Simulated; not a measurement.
# MoGe2N4 monolayer in a perpendicular field

Aim: how the MoGe2N4 monolayer screens a field along its normal, and what the field does to its bands. A positive field points along +c.

Calculated with an electronic-structure code; plane-wave DFT, r2SCAN-D4, built-in PAW, in the first sound run; inputs show where later runs differ.

### Step 1. The structure

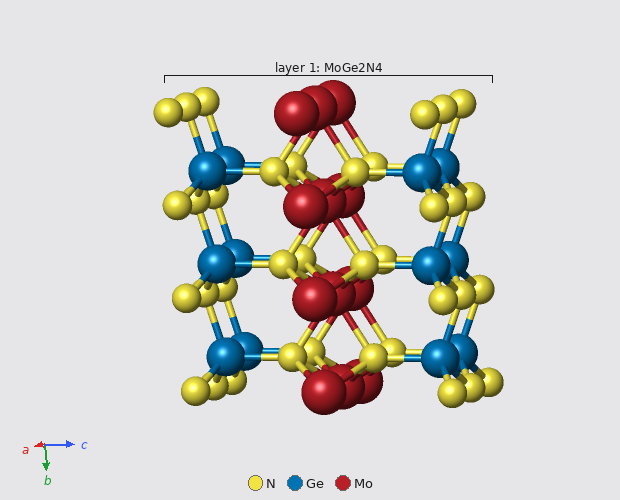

The starting structure, seen from the side, with the c axis across the page (nitrogen yellow, germanium blue, molybdenum red). 2×3×1 cells are drawn. Bonds to atoms that aren't drawn are left out. Some periodic images of atoms are drawn too.

The cell holds 7 atoms: 4 N, 2 Ge and 1 Mo. Its edges and angles: a = 3.020 Å, b = 3.020 Å, c = 45.209 Å, α = 90.0°, β = 90.0°, γ = 120.0°. Vacuum lies along c.

As a file:

```xyz
7
Lattice="3.0200 0.0000 0.0000 -1.5100 2.6154 0.0000 0.0000 0.0000 45.2091" Properties=species:S:1:pos:R:3
N     0.0000    0.0000   19.0500
Ge    0.0000    1.7436   19.6378
N     0.0000    1.7436   21.4778
Mo    0.0000    0.0000   22.6045
N     0.0000    1.7436   23.7313
Ge    0.0000    1.7436   25.5713
N     0.0000    0.0000   26.1591
```

### Step 2. Relaxation

The starting cell is a guess, so the in-plane lattice and the atoms are relaxed first, with the slab cut off from its images along the normal.

Input file input.yaml:

```yaml
crystal:
  lattice:
    - [3.02, 0.0, 0.0]
    - [-1.51, 2.6153967194, 0.0]
    - [0.0, 0.0, 45.209096681]
  atoms:
    - { symbol: "N", position: [0.0, 0.0, 0.4213753735] }
    - { symbol: Ge, position: [0.3333333333, 0.6666666667, 0.4343763881] }
    - { symbol: "N", position: [0.3333333333, 0.6666666667, 0.4750761617] }
    - { symbol: Mo, position: [0.0, 0.0, 0.5] }
    - { symbol: "N", position: [0.3333333333, 0.6666666667, 0.5249238383] }
    - { symbol: Ge, position: [0.3333333333, 0.6666666667, 0.5656236119] }
    - { symbol: "N", position: [0.0, 0.0, 0.5786246265] }
  periodic: [true, true, false]
kpoints:
  mp_grid: { grid: [12, 12, 1] }
hamiltonian:
  xc: r2scan
  dispersion: d4
scf:
  occupations: { method: fermi_dirac, width: 0.05 }
  convergence: { dr2_threshold: 1.0e-09 }
relax:
  f_tol: 0.004
  max_steps: 90
  cell: {}
output:
  write_potential: true
  write_density: true
  volumetric_format: npy
```

Launch:

```console
> dft run input.yaml --threads 8 --pin off --max-ram 12288MiB --backend cpu --events-out ev --progress --plain --runs-dir out
```

Numbers of over 12 decimals in the logs are rounded to 6 here.

The log of the run:

```text
Warning: relax.cell: scf.convergence.dr2_threshold = 1e-9 eV is looser than the 2.39135404493e-10 eV advised for a relaxation that steers and ends on the stress (1e-10 eV for each atom of the cell: 7, times the square of relax.cell.stress_2d_tol = 0.05 N/m over 17.1 Å (the atoms' height at the walk's start and 5 Å past either face), 2.922e-2 GPa, over a crystal's default 0.05). What an SCF threshold leaves in a stress goes as its square root, and in the free energy as the threshold itself, and one threshold admits the most on a small cell: [figures from the program's tests cut] Set scf.convergence.dr2_threshold to 2.39135404493e-10 eV or tighter. [rest of the remark cut]
Engine: dft, x86_64-unknown-linux-gnu
Pseudopotentials: kind: paw
Pseudopotential: N, paw, valence charge 5, recommended cutoff 500 eV (meta_gga), N.paw
Pseudopotential: Ge, paw, valence charge 14, recommended cutoff 500 eV (meta_gga), Ge.paw
Pseudopotential: Mo, paw, valence charge 14, recommended cutoff 500 eV (meta_gga), Mo.paw
Functional definition: r2SCAN
  parameter k0 = 0.174
  parameter k1 = 0.065
  parameter a1 = 4.9479
  exchange = r2scan_x(k0 = k0, k1 = k1, a1 = a1)
  correlation = r2scan_c
Crystal: 7 atoms, lattice volume = 357.084 Å³
Basis set: ecut = 500 eV, 9201 PW (Γ), exchange–correlation on 96×96×1440 points (64 copies of the dense FFT grid, shifted against one another)
Bands: 38, of which v1, the nominal top of the filled ones, is band 31 counted from 1 (30 counted from 0)
Symmetry: 12 space group operations
Space group: P-6m2 (ITA 187), of the structure as read, at distance tolerance 7.1e-5 Å
k-points: 19 of 144 (time reversal used)
Non-local potential: N, projectors of the file, l = 0: 2, l = 1: 2, l = 2: 1
Non-local potential: Ge, projectors of the file, l = 0: 2, l = 1: 2, l = 2: 3, l = 3: 1
Non-local potential: Mo, projectors of the file, l = 0: 3, l = 1: 2, l = 2: 2, l = 3: 1
PAW form: soft (Blöchl's): semilocal exchange-correlation on the pseudo side does not see the compensation charge
PAW frozen core: N, regenerated for the run's functional (the file was generated under x = pbe(κ = 0.804, μ = 0.219515), c = pbe(β = 0.066725))
PAW frozen core: Ge, regenerated for the run's functional (the file was generated under x = pbe(κ = 0.804, μ = 0.219515), c = pbe(β = 0.066725))
PAW frozen core: Mo, regenerated for the run's functional (the file was generated under x = pbe(κ = 0.804, μ = 0.219515), c = pbe(β = 0.066725))
PAW one-centre angular grid: N, 302 points (default); XC on 160 Gauss nodes
PAW one-centre angular grid: Ge, 590 points (default); XC on 160 Gauss nodes
PAW one-centre angular grid: Mo, 590 points (default); XC on 160 Gauss nodes
Initial density: superposition of atomic densities (neutral atoms: chi_scale 0, normalization atom), corrected by the library's trained network
Initial wavefunctions: pseudopotential atomic-orbital guess
Functional: x = r2scan, c = r2scan; τ floored in thin density (d = 2e-4 eV/Å³)
SCF iter   1: F=—  HF=-15115.339750 eV  |F-HF|=—  |Δ(HF+E_count)|=         —  Δρ=6.45e-3  dr2=1.83e-1  dr2_τ=5.25e-1  ethr=1.77e-3  ⟨swp⟩=13.7  Hψ=5014  notcnv=0  defer=4
preconditioner: auto → Resta (q_TF=auto, 2.038 Å⁻¹)  ε∞=1.6  [insulator: Δε(μ)=0.636 eV  Ē_g=18.932 eV  σ=0.050 eV  W_gap=1.00  n_scr=28 (ndim 8)  ℏωp=14.4 eV  f_vac=0.771  D(μ)=0.00/eV (n_scr^D=0)  ε∞_Penn≈1.6  vacuum switching on, ρ_ref=2.6e-2 e/Å³]
SCF iter   2: F=—  HF=-15115.455246 eV  |F-HF|=—  |Δ(HF+E_count)|=   1.15e-1  Δρ=4.64e-3  dr2=1.19e-1  dr2_τ=1.88e-2  ethr=2.95e-4  ⟨swp⟩=4.8  Hψ=2034  notcnv=0  defer=33
SCF iter   3: F=—  HF=-15115.436383 eV  |F-HF|=—  |Δ(HF+E_count)|=   1.89e-2  Δρ=2.15e-3  dr2=8.17e-3  dr2_τ=6.58e-4  ethr=1.92e-4  ⟨swp⟩=3.8  Hψ=1385  notcnv=0  defer=33
SCF iter   4: F=—  HF=-15115.439106 eV  |F-HF|=—  |Δ(HF+E_count)|=   2.72e-3  Δρ=7.81e-4  dr2=1.50e-3  dr2_τ=1.86e-4  ethr=1.32e-5  ⟨swp⟩=3.8  Hψ=1998  notcnv=0  defer=32
SCF iter   5: F=—  HF=-15115.438832 eV  |F-HF|=—  |Δ(HF+E_count)|=   2.74e-4  Δρ=1.77e-4  dr2=9.11e-5  dr2_τ=1.30e-5  ethr=2.42e-6  ⟨swp⟩=3.0  Hψ=1456  notcnv=0  defer=32
SCF iter   6: F=—  HF=-15115.438817 eV  |F-HF|=—  |Δ(HF+E_count)|=   1.51e-5  Δρ=9.72e-5  dr2=3.99e-5  dr2_τ=5.13e-6  ethr=1.47e-7  ⟨swp⟩=4.1  Hψ=1739  notcnv=0  defer=32
SCF iter   7: F=—  HF=-15115.438820 eV  |F-HF|=—  |Δ(HF+E_count)|=   2.50e-6  Δρ=3.61e-5  dr2=1.43e-6  dr2_τ=2.01e-7  ethr=6.44e-8  ⟨swp⟩=3.0  Hψ=1100  notcnv=0  defer=32
SCF iter   8: F=—  HF=-15115.438708 eV  |F-HF|=—  |Δ(HF+E_count)|=   1.11e-4  Δρ=9.23e-6  dr2=2.06e-7  dr2_τ=1.90e-8  ethr=2.30e-9  ⟨swp⟩=3.5  Hψ=1730  notcnv=0  defer=32
SCF iter   9: F=—  HF=-15115.438708 eV  |F-HF|=—  |Δ(HF+E_count)|=   2.56e-8  Δρ=1.73e-6  dr2=4.32e-9  dr2_τ=5.79e-10  ethr=3.33e-10  ⟨swp⟩=3.4  Hψ=1615  notcnv=0  defer=32
SCF iter  10: F=-15115.438708 eV  HF=-15115.438708 eV  |F-HF|=8.73e-11  |Δ(HF+E_count)|=   5.65e-9  Δρ=5.09e-7  dr2=9.28e-10  dr2_τ=1.28e-10  ethr=1.61e-12  ⟨swp⟩=14.6  Hψ=6843  notcnv=0
SCF 1 converged in 10 iterations: F = -15115.438708 eV  dr2 = 9.28e-10
  greatest PAW one-centre occupation: 0.998 electrons in one spin orbital (limit 2), on the Ge atom at site 5 (counted from 0), in its partial waves of l = 2
relax step   1: F+E_penalty+E_count = -15115.43870837 eV  Δ(F+E_penalty+E_count) = +0.000e0 eV  max|allowed force component| = 1.816e0 eV/Å  Δτ_max = 0.0000 Å  P = -3.619 N/m  Ω = 357.084 Å³  fix = [c, alpha, beta]  reactions: c -0.000 N/m  (10 SCF iters, accepted)
Crystal: 7 atoms, lattice volume = 344.947 Å³
Basis set: ecut = 500 eV, 8937 PW (Γ), exchange–correlation on 96×96×1440 points (64 copies of the dense FFT grid, shifted against one another)
Initial density: handed on by an earlier stage of this run
Initial wavefunctions: those handed on with the density
iter 1 solved again at ethr=9.44e-4 eV; its pass at ethr=3.10e-3 eV (dr2=5.85e-1 eV) is discarded
SCF iter   1: F=—  HF=-15115.512527 eV  |F-HF|=—  |Δ(HF+E_count)|=         —  Δρ=1.70e-2  dr2=5.86e-1  dr2_τ=2.36e0  ethr=9.44e-4  ⟨swp⟩=2.1  Hψ=5695  notcnv=0
preconditioner: auto → Resta (q_TF=auto, 2.050 Å⁻¹)  ε∞=1.6  [insulator: Δε(μ)=1.752 eV  Ē_g=18.685 eV  σ=0.050 eV  W_gap=1.00  n_scr=28 (ndim 8)  ℏωp=14.7 eV  f_vac=0.762  D(μ)=0.00/eV (n_scr^D=0)  ε∞_Penn≈1.6  vacuum switching on, ρ_ref=2.5e-2 e/Å³]
SCF iter   2: F=—  HF=-15115.642299 eV  |F-HF|=—  |Δ(HF+E_count)|=   1.30e-1  Δρ=9.09e-3  dr2=1.73e-1  dr2_τ=1.64e-2  ethr=9.44e-4  ⟨swp⟩=5.1  Hψ=1751  notcnv=0  defer=2
[...]
SCF iter   6: F=—  HF=-15115.697913 eV  |F-HF|=—  |Δ(HF+E_count)|=   1.20e-5  Δρ=7.33e-5  dr2=2.17e-5  dr2_τ=2.42e-6  ethr=8.26e-8  ⟨swp⟩=3.6  Hψ=1624  notcnv=0  defer=27
SCF iter   7: F=—  HF=-15115.697906 eV  |F-HF|=—  |Δ(HF+E_count)|=   6.96e-6  Δρ=1.60e-5  dr2=4.48e-7  dr2_τ=8.56e-8  ethr=3.50e-8  ⟨swp⟩=3.2  Hψ=1175  notcnv=0  defer=27
SCF iter   8: F=—  HF=-15115.697802 eV  |F-HF|=—  |Δ(HF+E_count)|=   1.05e-4  Δρ=5.91e-6  dr2=5.00e-8  dr2_τ=7.76e-9  ethr=7.23e-10  ⟨swp⟩=3.9  Hψ=1825  notcnv=0  defer=27
SCF iter   9: F=—  HF=-15115.697802 eV  |F-HF|=—  |Δ(HF+E_count)|=   8.55e-8  Δρ=1.58e-6  dr2=4.13e-9  dr2_τ=6.58e-10  ethr=8.06e-11  ⟨swp⟩=3.2  Hψ=1461  notcnv=0  defer=27
SCF iter  10: F=-15115.697802 eV  HF=-15115.697802 eV  |F-HF|=8.44e-10  |Δ(HF+E_count)|=   9.84e-9  Δρ=2.95e-7  dr2=2.93e-10  dr2_τ=3.52e-11  ethr=1.61e-12  ⟨swp⟩=13.7  Hψ=6477  notcnv=0
SCF 3 converged in 10 iterations: F = -15115.697802 eV  dr2 = 2.93e-10
relax step   3: F+E_penalty+E_count = -15115.69780169 eV  Δ(F+E_penalty+E_count) = -5.038e-2 eV  max|allowed force component| = 1.919e-1 eV/Å  Δτ_max = 0.0587 Å  P = -0.509 N/m  Ω = 348.934 Å³  energy of the carried Pulay correction = +9.907e-4 eV  fix = [c, alpha, beta]  reactions: c -0.000 N/m  (10 SCF iters, accepted)
[...]
relax step   4: F+E_penalty+E_count = -15115.69873747 eV  Δ(F+E_penalty+E_count) = -9.358e-4 eV  max|allowed force component| = 1.072e-1 eV/Å  Δτ_max = 0.0057 Å  P = -0.421 N/m  Ω = 349.125 Å³  energy of the carried Pulay correction = +9.673e-4 eV  fix = [c, alpha, beta]  reactions: c -0.000 N/m  (8 SCF iters, accepted)
[...]
relax step   5: F+E_penalty+E_count = -15115.69916566 eV  Δ(F+E_penalty+E_count) = -4.282e-4 eV  max|allowed force component| = 4.781e-3 eV/Å  Δτ_max = 0.0027 Å  P = -0.025 N/m  Ω = 348.902 Å³  energy of the carried Pulay correction = +9.947e-4 eV  fix = [c, alpha, beta]  reactions: c -0.000 N/m  (8 SCF iters, accepted)
[...]
relax step   6: F+E_penalty+E_count = -15115.69917331 eV  Δ(F+E_penalty+E_count) = -7.643e-6 eV  max|allowed force component| = 3.214e-3 eV/Å  Δτ_max = 0.0007 Å  P = +0.006 N/m  Ω = 348.853 Å³  energy of the carried Pulay correction = +1.001e-3 eV  fix = [c, alpha, beta]  reactions: c +0.000 N/m  (6 SCF iters, accepted)
Initial wavefunctions: pseudopotential atomic-orbital guess (no wavefunctions were taken with the density)
iter 1 solved again at ethr=1.82e-7 eV; its pass at ethr=3.10e-3 eV (dr2=1.13e-4 eV) is discarded
SCF iter   1: F=—  HF=-15115.698308 eV  |F-HF|=—  |Δ(HF+E_count)|=         —  Δρ=2.74e-5  dr2=2.90e-7  dr2_τ=1.83e-6  ethr=1.82e-7  ⟨swp⟩=7.1  Hψ=8922  notcnv=0
SCF iter   2: F=—  HF=-15115.698201 eV  |F-HF|=—  |Δ(HF+E_count)|=   1.07e-4  Δρ=1.40e-5  dr2=9.80e-8  dr2_τ=7.70e-8  ethr=4.68e-10  ⟨swp⟩=4.5  Hψ=2246  notcnv=0
SCF iter   3: F=—  HF=-15115.698201 eV  |F-HF|=—  |Δ(HF+E_count)|=   2.09e-7  Δρ=4.29e-6  dr2=1.60e-7  dr2_τ=1.02e-8  ethr=1.58e-10  ⟨swp⟩=2.9  Hψ=1486  notcnv=0
SCF iter   4: F=—  HF=-15115.698201 eV  |F-HF|=—  |Δ(HF+E_count)|=   2.10e-8  Δρ=1.72e-6  dr2=4.78e-9  dr2_τ=1.39e-9  ethr=1.58e-10  ⟨swp⟩=3.1  Hψ=1246  notcnv=0
SCF iter   5: F=-15115.698201 eV  HF=-15115.698201 eV  |F-HF|=7.86e-10  |Δ(HF+E_count)|=   2.96e-9  Δρ=3.76e-7  dr2=3.66e-10  dr2_τ=6.27e-11  ethr=1.61e-12  ⟨swp⟩=16.6  Hψ=7487  notcnv=0
SCF 7 converged in 5 iterations: F = -15115.698201 eV  dr2 = 3.66e-10
relax step   7: F+E_penalty+E_count = -15115.69820109 eV  Δ(F+E_penalty+E_count) = +9.722e-4 eV  max|allowed force component| = 3.179e-3 eV/Å  Δτ_max = 0.0000 Å  P = +0.003 N/m  Ω = 348.853 Å³  fix = [c, alpha, beta]  reactions: c +0.000 N/m  stress off target by 2.83e-3 N/m on what of the cell is left free  SCF on the basis re-selected at this cell (its energy is not comparable with the rows above)  (5 SCF iters)
basis re-selected at this cell: Δ(F+E_penalty+E_count) = +9.722e-4 eV, ΔP = -0.003 N/m vs the last step (what re-selecting the basis moved, of the pressure what is left beyond the Pulay correction that the steps carried, after the strain that the cell walked since its last selection, with what the two solves' SCF thresholds leave and, on support functions, any second-order correction that the steps lacked; it is no m [...]
WARN: The output density's exchange-correlation potential varies sharply where the density is thin. Do not read a vacuum level from v_tot or v_xc, or from such a field of the output density. On a cell that repeats whose density bears no net charge and no dipole along the vacuum's axis use v_es (v_loc + v_h of the components); under efield.dipole_correction with no amplitude use v_es + v_field, which holds any externa [...]
SCF converged after 5 iterations
Free energy (F): -15115.698201 eV
Harris-Foulkes:  -15115.698201 eV  (|F-HF|=7.86e-10)
Internal energy: -15115.698201 eV  (E = F + TS)
E sigma→0 (E₀):  -15115.698201 eV
Entropy (-TS):   -0.000000 eV (-0.000 meV/atom)
Fermi energy:    -5.016427 eV
--- Per-component energies (eV) ---
  E_band       = -1483.622213
  E_kinetic    = 1190.031594
  E_local      = -379151.006774  (includes V_loc(G=0)·N_el)
  E_nonlocal   = 1172.041548
  E_hartree    = 188439.820750
  E_xc         = -555.844499
  E_vxc        = -730.995521  (∫ρ·V_xc dr)
  E_paw        = -7808.769642  (= ΣΔE_a)
  E_vpaw       = -887.324731  (= ΣTr[D̂ρ^β])
  E_aug_tail   = 0.000121  (compensation charges beyond the density's cutoff)
  E_vtau       = 43.993331  (kinetic-family band-sum trace: ∫τ·v_τ [+ j·A + Jᵃ·Aᵃ] dr)
  E_ewald      = 181601.279652
  E_disp       = -0.739958  (pairwise vdW)
  E_core_change = -2.510994  (= ΣΔE_core)
  E_smearing   = -0.000000  (= −TS)
  E_closure    = -0.000000  (closes the sum)
  Σ components = -15115.698201   (vs F -15115.698201, Δ=0.00e0)
--- Forces (eV/Å), atoms counted from 1 ---
  atom   1  N      0.00000000    -0.00000000     0.00281016
  atom   2  Ge    -0.00000000     0.00000000    -0.00086513
  atom   3  N      0.00000000    -0.00000000    -0.00317909
  atom   4  Mo     0.00000000    -0.00000000     0.00000000
  atom   5  N      0.00000000    -0.00000000     0.00317909
  atom   6  Ge     0.00000000     0.00000000     0.00086513
  atom   7  N     -0.00000000    -0.00000000    -0.00281016
  max |Σ_I F_I| component: 8.14e-16 eV/Å
--- 2D stress c σ (N/m, compression-positive) ---
        0.002830       0.000000       0.000000
        0.000000       0.002830       0.000000
        0.000000       0.000000       0.000000
  P = ½ c Tr σ = 0.0028 N/m
--- Band table (eV; the first three rows and the last of 19) ---
  k-point 0: bands = [... 27 lower, -8.3662, -8.3662, -7.7025, -5.7326, -2.9435, -2.8936, -2.6264, -2.6264, ... 3 higher]
  k-point 1: bands = [... 27 lower, -8.6085, -8.4935, -7.5531, -5.7205, -3.2223, -2.9659, -2.6689, -2.4021, ... 3 higher]
  k-point 2: bands = [... 27 lower, -8.8452, -8.8195, -7.5966, -6.0705, -3.2932, -2.9551, -2.7758, -1.9221, ... 3 higher]
  k-point 18: bands = [... 27 lower, -9.6179, -8.1731, -7.5608, -6.3197, -4.3736, -2.0941, -1.7742, -1.2593, ... 3 higher]
  the weakly bound empty levels are not read free of the cell's end (no_gap_told)
--- Relaxed structure (6 steps of the walk, 6 accepted, 1 SCFs on fresh bases) ---
  F+E_penalty+E_count = -15115.69820109 eV   max|allowed force component| = 3.179e-3 eV/Å   (the final SCF, on the basis selected at the relaxed cell)
  cell:  # Å, volume = 348.8525 Å³
    - [2.984989, 0, 0.0]
    - [-1.492494, 2.585076, 0.0]
    - [0.0, 0.0, 45.209096681]
  atoms:
    - { symbol: N, position: [1.057355261855499e-17, -5.1357255561990634e-17, 0.418485] }
    - { symbol: Ge, position: [0.333333, 0.666667, 0.431963] }
    - { symbol: N, position: [0.333333, 0.666667, 0.473106] }
    - { symbol: Mo, position: [1.0573552618554975e-17, -5.135725556199065e-17, 0.500000] }
    - { symbol: N, position: [0.333333, 0.666667, 0.526894] }
    - { symbol: Ge, position: [0.333333, 0.666667, 0.568037] }
    - { symbol: N, position: [1.057355261855499e-17, -5.1357255561990634e-17, 0.581515] }
```

The job ended after 46 s (8 threads of INTEL XEON PLATINUM 8581C at 2.30GHz (Emerald Rapids), shared host; peak memory 1.9 GiB).

The steps of the relaxation:

```csv
step,energy less that of the first step (eV),largest force component (eV/Å),volume (Å³)
1,0.0000,1.8165,357.08
2,-0.2087,0.9067,344.95
3,-0.2591,0.1919,348.93
4,-0.2600,0.1072,349.12
5,-0.2605,0.0048,348.90
6,-0.2605,0.0032,348.85
7*,-0.2595,0.0032,348.85
```

Relaxation steps marked * repeat the geometry before them on a plane-wave basis chosen anew for their cell, so energy and pressure can jump there.

The run keeps the 12 symmetry operations that it works with, so distortions that break them were not tested.

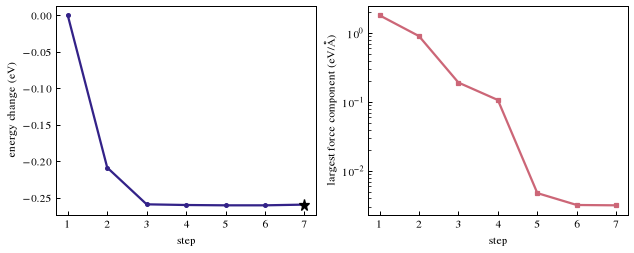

Energy and largest force along the relaxation. Stars mark steps on a basis chosen anew.

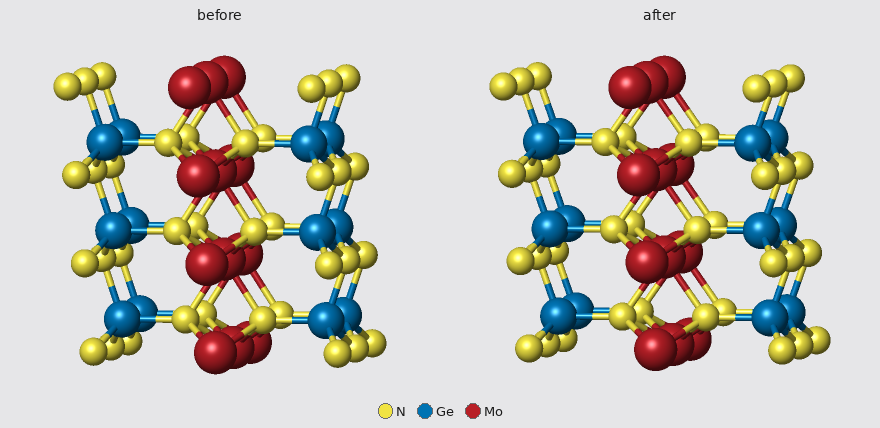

The structure before and after the relaxation, drawn at the same scale. Bonds to atoms that aren't drawn are left out.

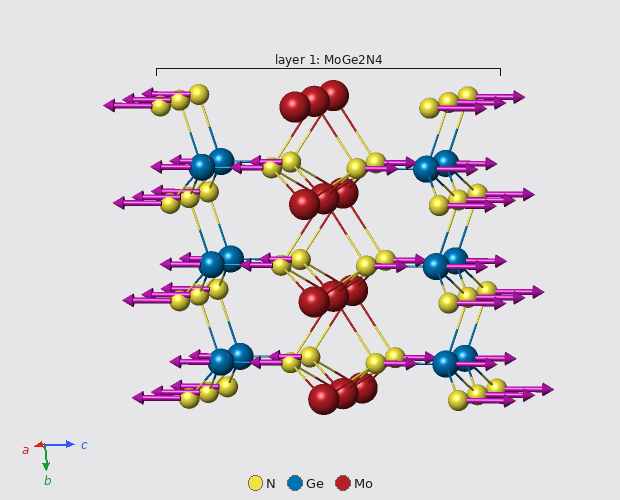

Displacements in the relaxation, exaggerated, measured against the changing cell; the longest in the cell stands for 0.13 Å. Bonds to atoms that aren't drawn are left out. 2×3×1 cells are drawn. Some periodic images of atoms are drawn too.

```csv
cell as run,before,after,change
a (Å),3.020,2.985,-1.2 %
b (Å),3.020,2.985,-1.2 %
```

The atoms that moved most (Å, along periodic axes as changes of fractional coordinates times the final cell, across vacuum about the mean position):

```csv
atom,dx,dy,dz,length
N1,0.000,0.000,-0.131,0.131
N7,0.000,0.000,0.131,0.131
Ge2,0.000,0.000,-0.109,0.109
Ge6,0.000,0.000,0.109,0.109
N5,0.000,0.000,0.089,0.089
N3,0.000,0.000,-0.089,0.089
```

The relaxed structure:

```cif
data_structure
_symmetry_space_group_name_H-M 'P 1'
_symmetry_Int_Tables_number 1
_cell_length_a 2.9850
_cell_length_b 2.9850
_cell_length_c 45.2091
_cell_angle_alpha 90.000
_cell_angle_beta 90.000
_cell_angle_gamma 120.000
_cell_volume 348.85
loop_
_atom_site_label
_atom_site_type_symbol
_atom_site_fract_x
_atom_site_fract_y
_atom_site_fract_z
_atom_site_occupancy
N1 N 0.00000 0.00000 0.41848 1
Ge2 Ge 0.33333 0.66667 0.43196 1
N3 N 0.33333 0.66667 0.47311 1
Mo4 Mo 0.00000 0.00000 0.50000 1
N5 N 0.33333 0.66667 0.52689 1
Ge6 Ge 0.33333 0.66667 0.56804 1
N7 N 0.00000 0.00000 0.58152 1
```

The lattice constant a goes from 3.020 to 2.985 Å.

(Part 1 of 4 ends here.)

[Logs are printed without paths, hosts, clocks, repeated set-up lines and the standing remarks that a program may print on its own settings, such as how far it seeks lower states.]

[Hosts, paths, dates, database ids (printed as entryN), source tags and the programs' standing remarks are cut or masked in the printed files.]

[Maps of the electrostatic potential energy from the program leave out the sawtooth potential of an applied field or a dipole correction, so their vacuum need not be flat; planar profiles and work functions include it.]
